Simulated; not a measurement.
# TiNH$_{4}$Cl$_{3}$: molecular dynamics (part 1 of 5)

- system: TiNH$_{4}$Cl$_{3}$
- method: RKS PBE/def2-SVP

It belongs to a series of runs on one base structure; here: dynamics from the highest image of the converged band. Figures and captions count atoms from 1; the log counts them from 0 in places.

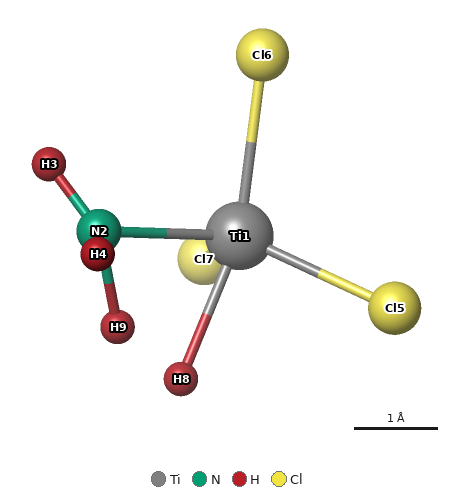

Figure 1. The starting structure (ball-and-stick view, seen at a tilt; atoms are numbered from 1 in the order of the input). Sticks mark near contacts. Bond lengths as drawn: Cl–Ti 2.19 to 2.23 Å, H–N 1.03 to 1.31 Å, H–Ti 1.90 Å and N–Ti 2.05 Å.

**Input**
```yaml
crystal:
  periodic: [false, false, false]
  atoms:
    - { symbol: Ti, position_ang: [0.152495, -0.160233, 0.104277] }
    - { symbol: "N", position_ang: [0.077777, -0.242609, 2.15113] }
    - { symbol: H, position_ang: [-0.826019, 0.018947, 2.567443] }
    - { symbol: H, position_ang: [0.856559, 0.065029, 2.745231] }
    - { symbol: Cl, position_ang: [1.962217, 0.346416, -1.024635] }
    - { symbol: Cl, position_ang: [-1.058789, 1.710074, 0.095814] }
    - { symbol: Cl, position_ang: [-1.13148, -1.663, -0.832491] }
    - { symbol: H, position_ang: [1.202877, -1.58773, 0.796311] }
    - { symbol: H, position_ang: [0.618461, -1.298794, 1.59942] }
basis:
  gaussian: { orbitals: def2-SVP }
hamiltonian:
  xc: pbe
md:
  timestep: 0.5
  n_steps: 200
  ensemble: nve
  temperature: 300.0
  initial_velocities: maxwell_boltzmann
  seed: 4920
```

Run on 4 threads of Intel Xeon @ 2.50GHz (Skylake/Cascade Lake), 12 GiB of memory available, shared host.

Launch command:
```bash
dft run input.yaml --threads 4 --pin off --max-ram 5120MiB --backend cpu --events-out ev --progress --plain --runs-dir out
```

**What the program printed**
```
Engine: dft, x86_64-unknown-linux-gnu
Functional definition: PBE
  parameter kappa = 0.804
  parameter beta = 0.06672455060314922
  exchange = pbe_x(kappa = kappa, mu = beta*pi^2/3)
  correlation = pbe_c(beta = beta)
1369 factors; their error is unknown
mean field evaluation 1: about -62196.3940 eV, gradient 6.1e1 eV
mean field evaluation 2: about -62115.9407 eV, gradient 1.6e2 eV
mean field evaluation 4: about -62164.1727 eV, gradient 1.5e2 eV
mean field evaluation 8: about -62204.2859 eV, gradient 6.7e-2 eV
mean field -62204.22227580 eV, -2285.9630050993 hartree, gradient 1.1e-5 eV, S^2 0.000000; 0 other end points of the search recorded, 0 dependent functions left out
the calculation of the forces begins
reference -62204.22237752 eV, -2285.9630088377 hartree; 42, 42 occupied and 77, 77 virtual orbitals, 1369 factors
md step     0: t =     0.00 fs  T =   300.0 K  F+E_penalty+E_count = -62204.22227580 eV  E_kin = 0.271446 eV  conserved = -62203.95082980 eV  (55 SCF iters)
these checks for a lower state are left out or cut short: starts, cluster_reference, orbital_swaps, neighbouring_geometries, increment
1369 factors; their error is unknown
mean field evaluation 16: about -62204.2178 eV, gradient 1.7e-1 eV
mean field -62204.21786528 eV, -2285.9628430158 hartree, gradient 1.1e-5 eV, S^2 0.000000; 0 other end points of the search recorded, 0 dependent functions left out
the calculation of the forces begins
reference -62204.21796713 eV, -2285.9628467588 hartree; 42, 42 occupied and 77, 77 virtual orbitals, 1369 factors
md step     1: t =     0.50 fs  T =   295.2 K  F+E_penalty+E_count = -62204.21786528 eV  E_kin = 0.267082 eV  conserved = -62203.95078322 eV  (35 SCF iters)
[... from here on the SCF iterations and repeated set-up lines of each step are left out, up to the last step ...]
md step     2: t =     1.00 fs  T =   282.9 K  F+E_penalty+E_count = -62204.20657862 eV  E_kin = 0.256013 eV  conserved = -62203.95056513 eV  (33 SCF iters)
md step     3: t =     1.50 fs  T =   267.1 K  F+E_penalty+E_count = -62204.19194133 eV  E_kin = 0.241683 eV  conserved = -62203.95025802 eV  (33 SCF iters)
md step     4: t =     2.00 fs  T =   252.8 K  F+E_penalty+E_count = -62204.17877401 eV  E_kin = 0.228764 eV  conserved = -62203.95000967 eV  (33 SCF iters)
md step     5: t =     2.50 fs  T =   244.3 K  F+E_penalty+E_count = -62204.17095565 eV  E_kin = 0.221012 eV  conserved = -62203.94994361 eV  (33 SCF iters)
md step     6: t =     3.00 fs  T =   242.6 K  F+E_penalty+E_count = -62204.16957836 eV  E_kin = 0.219507 eV  conserved = -62203.95007134 eV  (32 SCF iters)
md step     7: t =     3.50 fs  T =   245.9 K  F+E_penalty+E_count = -62204.17277551 eV  E_kin = 0.222490 eV  conserved = -62203.95028582 eV  (32 SCF iters)
md step     8: t =     4.00 fs  T =   250.7 K  F+E_penalty+E_count = -62204.17730858 eV  E_kin = 0.226863 eV  conserved = -62203.95044548 eV  (32 SCF iters)
md step     9: t =     4.50 fs  T =   254.5 K  F+E_penalty+E_count = -62204.18070758 eV  E_kin = 0.230242 eV  conserved = -62203.95046567 eV  (32 SCF iters)
md step    10: t =     5.00 fs  T =   256.7 K  F+E_penalty+E_count = -62204.18260835 eV  E_kin = 0.232259 eV  conserved = -62203.95034886 eV  (32 SCF iters)
md step    11: t =     5.50 fs  T =   259.3 K  F+E_penalty+E_count = -62204.18478691 eV  E_kin = 0.234630 eV  conserved = -62203.95015654 eV  (32 SCF iters)
md step    12: t =     6.00 fs  T =   265.6 K  F+E_penalty+E_count = -62204.19025910 eV  E_kin = 0.240295 eV  conserved = -62203.94996404 eV  (33 SCF iters)
md step    13: t =     6.50 fs  T =   278.8 K  F+E_penalty+E_count = -62204.20210057 eV  E_kin = 0.252268 eV  conserved = -62203.94983293 eV  (33 SCF iters)
md step    14: t =     7.00 fs  T =   301.3 K  F+E_penalty+E_count = -62204.22245131 eV  E_kin = 0.272651 eV  conserved = -62203.94979987 eV  (33 SCF iters)
md step    15: t =     7.50 fs  T =   333.8 K  F+E_penalty+E_count = -62204.25190001 eV  E_kin = 0.302023 eV  conserved = -62203.94987706 eV  (33 SCF iters)
md step    16: t =     8.00 fs  T =   374.9 K  F+E_penalty+E_count = -62204.28927124 eV  E_kin = 0.339218 eV  conserved = -62203.95005350 eV  (33 SCF iters)
md step    17: t =     8.50 fs  T =   421.6 K  F+E_penalty+E_count = -62204.33180763 eV  E_kin = 0.381514 eV  conserved = -62203.95029380 eV  (33 SCF iters)
md step    18: t =     9.00 fs  T =   470.0 K  F+E_penalty+E_count = -62204.37576227 eV  E_kin = 0.425226 eV  conserved = -62203.95053621 eV  (33 SCF iters)
md step    19: t =     9.50 fs  T =   515.8 K  F+E_penalty+E_count = -62204.41740132 eV  E_kin = 0.466701 eV  conserved = -62203.95069997 eV  (33 SCF iters)
md step    20: t =    10.00 fs  T =   556.5 K  F+E_penalty+E_count = -62204.45426648 eV  E_kin = 0.503553 eV  conserved = -62203.95071336 eV  (33 SCF iters)
md step    21: t =    10.50 fs  T =   592.0 K  F+E_penalty+E_count = -62204.48625455 eV  E_kin = 0.535697 eV  conserved = -62203.95055754 eV  (32 SCF iters)
md step    22: t =    11.00 fs  T =   625.0 K  F+E_penalty+E_count = -62204.51583846 eV  E_kin = 0.565534 eV  conserved = -62203.95030415 eV  (33 SCF iters)
md step    23: t =    11.50 fs  T =   659.6 K  F+E_penalty+E_count = -62204.54692377 eV  E_kin = 0.596826 eV  conserved = -62203.95009761 eV  (33 SCF iters)
md step    24: t =    12.00 fs  T =   699.1 K  F+E_penalty+E_count = -62204.58265700 eV  E_kin = 0.632588 eV  conserved = -62203.95006929 eV  (33 SCF iters)
md step    25: t =    12.50 fs  T =   744.0 K  F+E_penalty+E_count = -62204.62346487 eV  E_kin = 0.673221 eV  conserved = -62203.95024374 eV  (33 SCF iters)
md step    26: t =    13.00 fs  T =   791.5 K  F+E_penalty+E_count = -62204.66668366 eV  E_kin = 0.716160 eV  conserved = -62203.95052349 eV  (32 SCF iters)
md step    27: t =    13.50 fs  T =   836.9 K  F+E_penalty+E_count = -62204.70799579 eV  E_kin = 0.757229 eV  conserved = -62203.95076631 eV  (32 SCF iters)
md step    28: t =    14.00 fs  T =   876.1 K  F+E_penalty+E_count = -62204.74357761 eV  E_kin = 0.792703 eV  conserved = -62203.95087478 eV  (32 SCF iters)
md step    29: t =    14.50 fs  T =   907.1 K  F+E_penalty+E_count = -62204.77163067 eV  E_kin = 0.820801 eV  conserved = -62203.95083006 eV  (32 SCF iters)
md step    30: t =    15.00 fs  T =   930.6 K  F+E_penalty+E_count = -62204.79273622 eV  E_kin = 0.842063 eV  conserved = -62203.95067303 eV  (33 SCF iters)
md step    31: t =    15.50 fs  T =   949.1 K  F+E_penalty+E_count = -62204.80927278 eV  E_kin = 0.858805 eV  conserved = -62203.95046824 eV  (33 SCF iters)
md step    32: t =    16.00 fs  T =   966.1 K  F+E_penalty+E_count = -62204.82440732 eV  E_kin = 0.874125 eV  conserved = -62203.95028228 eV  (23 SCF iters)
md step    33: t =    16.50 fs  T =   984.6 K  F+E_penalty+E_count = -62204.84102288 eV  E_kin = 0.890851 eV  conserved = -62203.95017231 eV  (33 SCF iters)
md step    34: t =    17.00 fs  T =  1006.4 K  F+E_penalty+E_count = -62204.86079230 eV  E_kin = 0.910616 eV  conserved = -62203.95017652 eV  (33 SCF iters)
md step    35: t =    17.50 fs  T =  1031.5 K  F+E_penalty+E_count = -62204.88358090 eV  E_kin = 0.933281 eV  conserved = -62203.95030032 eV  (33 SCF iters)
md step    36: t =    18.00 fs  T =  1057.5 K  F+E_penalty+E_count = -62204.90738814 eV  E_kin = 0.956881 eV  conserved = -62203.95050681 eV  (33 SCF iters)
md step    37: t =    18.50 fs  T =  1081.1 K  F+E_penalty+E_count = -62204.92895442 eV  E_kin = 0.978233 eV  conserved = -62203.95072164 eV  (33 SCF iters)
md step    38: t =    19.00 fs  T =  1098.7 K  F+E_penalty+E_count = -62204.94494623 eV  E_kin = 0.994092 eV  conserved = -62203.95085379 eV  (32 SCF iters)
md step    39: t =    19.50 fs  T =  1108.0 K  F+E_penalty+E_count = -62204.95338233 eV  E_kin = 1.002554 eV  conserved = -62203.95082811 eV  (33 SCF iters)
md step    40: t =    20.00 fs  T =  1109.8 K  F+E_penalty+E_count = -62204.95475662 eV  E_kin = 1.004127 eV  conserved = -62203.95063006 eV  (32 SCF iters)
md step    41: t =    20.50 fs  T =  1107.3 K  F+E_penalty+E_count = -62204.95219893 eV  E_kin = 1.001864 eV  conserved = -62203.95033507 eV  (32 SCF iters)
md step    42: t =    21.00 fs  T =  1105.4 K  F+E_penalty+E_count = -62204.95025610 eV  E_kin = 1.000164 eV  conserved = -62203.95009177 eV  (32 SCF iters)
md step    43: t =    21.50 fs  T =  1108.0 K  F+E_penalty+E_count = -62204.95261620 eV  E_kin = 1.002578 eV  conserved = -62203.95003857 eV  (32 SCF iters)
md step    44: t =    22.00 fs  T =  1116.1 K  F+E_penalty+E_count = -62204.96003699 eV  E_kin = 1.009831 eV  conserved = -62203.95020554 eV  (32 SCF iters)
md step    45: t =    22.50 fs  T =  1126.7 K  F+E_penalty+E_count = -62204.96991137 eV  E_kin = 1.019422 eV  conserved = -62203.95048896 eV  (32 SCF iters)
md step    46: t =    23.00 fs  T =  1135.1 K  F+E_penalty+E_count = -62204.97782296 eV  E_kin = 1.027096 eV  conserved = -62203.95072667 eV  (32 SCF iters)
md step    47: t =    23.50 fs  T =  1137.4 K  F+E_penalty+E_count = -62204.97999145 eV  E_kin = 1.029186 eV  conserved = -62203.95080595 eV  (42 SCF iters)
md step    48: t =    24.00 fs  T =  1132.1 K  F+E_penalty+E_count = -62204.97503533 eV  E_kin = 1.024322 eV  conserved = -62203.95071294 eV  (33 SCF iters)
md step    49: t =    24.50 fs  T =  1120.4 K  F+E_penalty+E_count = -62204.96424857 eV  E_kin = 1.013735 eV  conserved = -62203.95051382 eV  (33 SCF iters)
md step    50: t =    25.00 fs  T =  1105.6 K  F+E_penalty+E_count = -62204.95063846 eV  E_kin = 1.000339 eV  conserved = -62203.95029988 eV  (33 SCF iters)
md step    51: t =    25.50 fs  T =  1091.3 K  F+E_penalty+E_count = -62204.93752872 eV  E_kin = 0.987388 eV  conserved = -62203.95014062 eV  (32 SCF iters)
md step    52: t =    26.00 fs  T =  1080.2 K  F+E_penalty+E_count = -62204.92744471 eV  E_kin = 0.977376 eV  conserved = -62203.95006848 eV  (32 SCF iters)
md step    53: t =    26.50 fs  T =  1073.7 K  F+E_penalty+E_count = -62204.92156770 eV  E_kin = 0.971483 eV  conserved = -62203.95008470 eV  (32 SCF iters)
md step    54: t =    27.00 fs  T =  1071.5 K  F+E_penalty+E_count = -62204.91967736 eV  E_kin = 0.969502 eV  conserved = -62203.95017530 eV  (33 SCF iters)
md step    55: t =    27.50 fs  T =  1072.1 K  F+E_penalty+E_count = -62204.92037125 eV  E_kin = 0.970055 eV  conserved = -62203.95031638 eV  (34 SCF iters)
md step    56: t =    28.00 fs  T =  1073.1 K  F+E_penalty+E_count = -62204.92147212 eV  E_kin = 0.971003 eV  conserved = -62203.95046875 eV  (34 SCF iters)
md step    57: t =    28.50 fs  T =  1072.1 K  F+E_penalty+E_count = -62204.92067612 eV  E_kin = 0.970101 eV  conserved = -62203.95057485 eV  (33 SCF iters)
md step    58: t =    29.00 fs  T =  1067.5 K  F+E_penalty+E_count = -62204.91645794 eV  E_kin = 0.965885 eV  conserved = -62203.95057340 eV  (34 SCF iters)
md step    59: t =    29.50 fs  T =  1059.4 K  F+E_penalty+E_count = -62204.90898362 eV  E_kin = 0.958547 eV  conserved = -62203.95043620 eV  (33 SCF iters)
md step    60: t =    30.00 fs  T =  1050.2 K  F+E_penalty+E_count = -62204.90047400 eV  E_kin = 0.950267 eV  conserved = -62203.95020732 eV  (34 SCF iters)
md step    61: t =    30.50 fs  T =  1043.8 K  F+E_penalty+E_count = -62204.89448139 eV  E_kin = 0.944482 eV  conserved = -62203.94999906 eV  (33 SCF iters)
md step    62: t =    31.00 fs  T =  1043.6 K  F+E_penalty+E_count = -62204.89417792 eV  E_kin = 0.944251 eV  conserved = -62203.94992668 eV  (33 SCF iters)
md step    63: t =    31.50 fs  T =  1050.6 K  F+E_penalty+E_count = -62204.90063670 eV  E_kin = 0.950612 eV  conserved = -62203.95002512 eV  (33 SCF iters)
md step    64: t =    32.00 fs  T =  1063.3 K  F+E_penalty+E_count = -62204.91230715 eV  E_kin = 0.962079 eV  conserved = -62203.95022807 eV  (33 SCF iters)
md step    65: t =    32.50 fs  T =  1078.2 K  F+E_penalty+E_count = -62204.92599107 eV  E_kin = 0.975564 eV  conserved = -62203.95042708 eV  (32 SCF iters)
md step    66: t =    33.00 fs  T =  1091.9 K  F+E_penalty+E_count = -62204.93848544 eV  E_kin = 0.987941 eV  conserved = -62203.95054411 eV  (32 SCF iters)
md step    67: t =    33.50 fs  T =  1102.2 K  F+E_penalty+E_count = -62204.94782648 eV  E_kin = 0.997270 eV  conserved = -62203.95055664 eV  (32 SCF iters)
md step    68: t =    34.00 fs  T =  1108.8 K  F+E_penalty+E_count = -62204.95370874 eV  E_kin = 1.003227 eV  conserved = -62203.95048169 eV  (32 SCF iters)
md step    69: t =    34.50 fs  T =  1112.8 K  F+E_penalty+E_count = -62204.95726487 eV  E_kin = 1.006911 eV  conserved = -62203.95035420 eV  (32 SCF iters)
md step    70: t =    35.00 fs  T =  1116.6 K  F+E_penalty+E_count = -62204.96051674 eV  E_kin = 1.010300 eV  conserved = -62203.95021712 eV  (33 SCF iters)
md step    71: t =    35.50 fs  T =  1122.4 K  F+E_penalty+E_count = -62204.96567304 eV  E_kin = 1.015557 eV  conserved = -62203.95011567 eV  (32 SCF iters)
md step    72: t =    36.00 fs  T =  1132.0 K  F+E_penalty+E_count = -62204.97438201 eV  E_kin = 1.024292 eV  conserved = -62203.95008987 eV  (32 SCF iters)
md step    73: t =    36.50 fs  T =  1146.0 K  F+E_penalty+E_count = -62204.98708568 eV  E_kin = 1.036924 eV  conserved = -62203.95016119 eV  (41 SCF iters)
md step    74: t =    37.00 fs  T =  1163.1 K  F+E_penalty+E_count = -62205.00268242 eV  E_kin = 1.052362 eV  conserved = -62203.95032066 eV  (33 SCF iters)
md step    75: t =    37.50 fs  T =  1180.5 K  F+E_penalty+E_count = -62205.01868797 eV  E_kin = 1.068166 eV  conserved = -62203.95052227 eV  (33 SCF iters)
md step    76: t =    38.00 fs  T =  1195.0 K  F+E_penalty+E_count = -62205.03198298 eV  E_kin = 1.081294 eV  conserved = -62203.95068936 eV  (33 SCF iters)
md step    77: t =    38.50 fs  T =  1203.9 K  F+E_penalty+E_count = -62205.04001927 eV  E_kin = 1.089279 eV  conserved = -62203.95074068 eV  (33 SCF iters)
md step    78: t =    39.00 fs  T =  1206.2 K  F+E_penalty+E_count = -62205.04205570 eV  E_kin = 1.091420 eV  conserved = -62203.95063566 eV  (33 SCF iters)
md step    79: t =    39.50 fs  T =  1203.9 K  F+E_penalty+E_count = -62205.03974402 eV  E_kin = 1.089332 eV  conserved = -62203.95041194 eV  (33 SCF iters)
md step    80: t =    40.00 fs  T =  1200.6 K  F+E_penalty+E_count = -62205.03650745 eV  E_kin = 1.086323 eV  conserved = -62203.95018429 eV  (33 SCF iters)
md step    81: t =    40.50 fs  T =  1199.9 K  F+E_penalty+E_count = -62205.03579785 eV  E_kin = 1.085720 eV  conserved = -62203.95007782 eV  (32 SCF iters)
md step    82: t =    41.00 fs  T =  1203.6 K  F+E_penalty+E_count = -62205.03921671 eV  E_kin = 1.089073 eV  conserved = -62203.95014381 eV  (31 SCF iters)
md step    83: t =    41.50 fs  T =  1210.6 K  F+E_penalty+E_count = -62205.04574612 eV  E_kin = 1.095419 eV  conserved = -62203.95032704 eV  (32 SCF iters)
md step    84: t =    42.00 fs  T =  1218.0 K  F+E_penalty+E_count = -62205.05256104 eV  E_kin = 1.102046 eV  conserved = -62203.95051475 eV  (32 SCF iters)
md step    85: t =    42.50 fs  T =  1222.5 K  F+E_penalty+E_count = -62205.05672335 eV  E_kin = 1.106108 eV  conserved = -62203.95061516 eV  (32 SCF iters)
md step    86: t =    43.00 fs  T =  1222.3 K  F+E_penalty+E_count = -62205.05660540 eV  E_kin = 1.106006 eV  conserved = -62203.95059976 eV  (32 SCF iters)
md step    87: t =    43.50 fs  T =  1217.8 K  F+E_penalty+E_count = -62205.05237990 eV  E_kin = 1.101885 eV  conserved = -62203.95049511 eV  (32 SCF iters)
md step    88: t =    44.00 fs  T =  1210.5 K  F+E_penalty+E_count = -62205.04564850 eV  E_kin = 1.095296 eV  conserved = -62203.95035269 eV  (32 SCF iters)
md step    89: t =    44.50 fs  T =  1202.9 K  F+E_penalty+E_count = -62205.03864467 eV  E_kin = 1.088421 eV  conserved = -62203.95022387 eV  (32 SCF iters)
md step    90: t =    45.00 fs  T =  1197.2 K  F+E_penalty+E_count = -62205.03341120 eV  E_kin = 1.083265 eV  conserved = -62203.95014631 eV  (32 SCF iters)
md step    91: t =    45.50 fs  T =  1194.8 K  F+E_penalty+E_count = -62205.03118613 eV  E_kin = 1.081048 eV  conserved = -62203.95013831 eV  (32 SCF iters)
md step    92: t =    46.00 fs  T =  1195.7 K  F+E_penalty+E_count = -62205.03209925 eV  E_kin = 1.081901 eV  conserved = -62203.95019821 eV  (32 SCF iters)
md step    93: t =    46.50 fs  T =  1199.0 K  F+E_penalty+E_count = -62205.03519849 eV  E_kin = 1.084892 eV  conserved = -62203.95030681 eV  (32 SCF iters)
md step    94: t =    47.00 fs  T =  1202.8 K  F+E_penalty+E_count = -62205.03876589 eV  E_kin = 1.088334 eV  conserved = -62203.95043204 eV  (32 SCF iters)
md step    95: t =    47.50 fs  T =  1205.0 K  F+E_penalty+E_count = -62205.04084134 eV  E_kin = 1.090306 eV  conserved = -62203.95053488 eV  (34 SCF iters)
md step    96: t =    48.00 fs  T =  1203.9 K  F+E_penalty+E_count = -62205.03985058 eV  E_kin = 1.089274 eV  conserved = -62203.95057629 eV  (33 SCF iters)
md step    97: t =    48.50 fs  T =  1198.8 K  F+E_penalty+E_count = -62205.03520900 eV  E_kin = 1.084678 eV  conserved = -62203.95053124 eV  (33 SCF iters)
md step    98: t =    49.00 fs  T =  1190.6 K  F+E_penalty+E_count = -62205.02768435 eV  E_kin = 1.077277 eV  conserved = -62203.95040737 eV  (33 SCF iters)
md step    99: t =    49.50 fs  T =  1181.4 K  F+E_penalty+E_count = -62205.01923475 eV  E_kin = 1.068977 eV  conserved = -62203.95025728 eV  (22 SCF iters)
md step   100: t =    50.00 fs  T =  1173.7 K  F+E_penalty+E_count = -62205.01218547 eV  E_kin = 1.062029 eV  conserved = -62203.95015667 eV  (32 SCF iters)
md step   101: t =    50.50 fs  T =  1169.2 K  F+E_penalty+E_count = -62205.00808561 eV  E_kin = 1.057931 eV  conserved = -62203.95015492 eV  (32 SCF iters)
md step   102: t =    51.00 fs  T =  1167.9 K  F+E_penalty+E_count = -62205.00697228 eV  E_kin = 1.056733 eV  conserved = -62203.95023972 eV  (32 SCF iters)
md step   103: t =    51.50 fs  T =  1168.4 K  F+E_penalty+E_count = -62205.00754559 eV  E_kin = 1.057193 eV  conserved = -62203.95035238 eV  (32 SCF iters)
md step   104: t =    52.00 fs  T =  1168.9 K  F+E_penalty+E_count = -62205.00803519 eV  E_kin = 1.057600 eV  conserved = -62203.95043562 eV  (32 SCF iters)
md step   105: t =    52.50 fs  T =  1167.8 K  F+E_penalty+E_count = -62205.00708169 eV  E_kin = 1.056618 eV  conserved = -62203.95046347 eV  (32 SCF iters)
md step   106: t =    53.00 fs  T =  1164.6 K  F+E_penalty+E_count = -62205.00417538 eV  E_kin = 1.053738 eV  conserved = -62203.95043744 eV  (31 SCF iters)
md step   107: t =    53.50 fs  T =  1159.7 K  F+E_penalty+E_count = -62204.99967535 eV  E_kin = 1.049307 eV  conserved = -62203.95036850 eV  (32 SCF iters)
md step   108: t =    54.00 fs  T =  1154.2 K  F+E_penalty+E_count = -62204.99465042 eV  E_kin = 1.044381 eV  conserved = -62203.95026930 eV  (32 SCF iters)
md step   109: t =    54.50 fs  T =  1150.0 K  F+E_penalty+E_count = -62204.99066251 eV  E_kin = 1.040503 eV  conserved = -62203.95015906 eV  (32 SCF iters)
md step   110: t =    55.00 fs  T =  1148.7 K  F+E_penalty+E_count = -62204.98943847 eV  E_kin = 1.039369 eV  conserved = -62203.95006911 eV  (32 SCF iters)
md step   111: t =    55.50 fs  T =  1152.0 K  F+E_penalty+E_count = -62204.99236522 eV  E_kin = 1.042327 eV  conserved = -62203.95003776 eV  (32 SCF iters)
md step   112: t =    56.00 fs  T =  1160.2 K  F+E_penalty+E_count = -62204.99990060 eV  E_kin = 1.049809 eV  conserved = -62203.95009131 eV  (32 SCF iters)
```

The PBE/def2-SVP dynamics run behind this (9 atoms in its input) took 5.8 min of wall time on 4 threads of Intel Xeon Platinum 8259CL (Skylake/Cascade Lake). The machine was shared with other jobs. The program was a development build.
